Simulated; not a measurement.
# Which band structure is which?

CdI₂ and HgI₂ in single layers of one structure, both calculated with the PBE functional. They differ in one element alone, Cd and Hg, which stand in one column of the periodic table. Each panel has its zero at its own valence-band top.

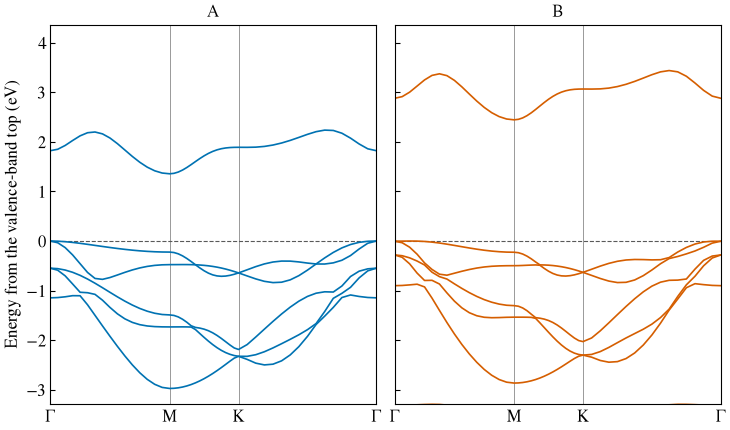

**Which panel shows which compound? The gap falls down the column in these runs.**

A is HgI₂ and B is CdI₂.

```
compound  a (Å)  gap on the path (eV)      kind                                     valence top  conduction bottom
    CdI₂   4.24                  2.44  indirect  between Γ and M (about 12 % of the way from Γ)                  M
    HgI₂   4.29                  1.36  indirect                                               Γ                  M
```

Both gaps are indirect on this path. Spin–orbit coupling is left out, which matters most for the heaviest of them.

What the underlying runs cost (SCF, bands and DOS, PBE-D3(BJ), 3 atoms, cutoff 420 eV), on shared hosts:

| formula | k-mesh | hardware | wall time |
| --- | --- | --- | --- |
| CdI2 | 12×12×1 | 2 threads of Intel Xeon 6975P-C (Granite Rapids) | 11 s |
| HgI2 | 18×18×1 | 2 threads of AMD EPYC 9R45 (Zen 5) | 9.9 s |
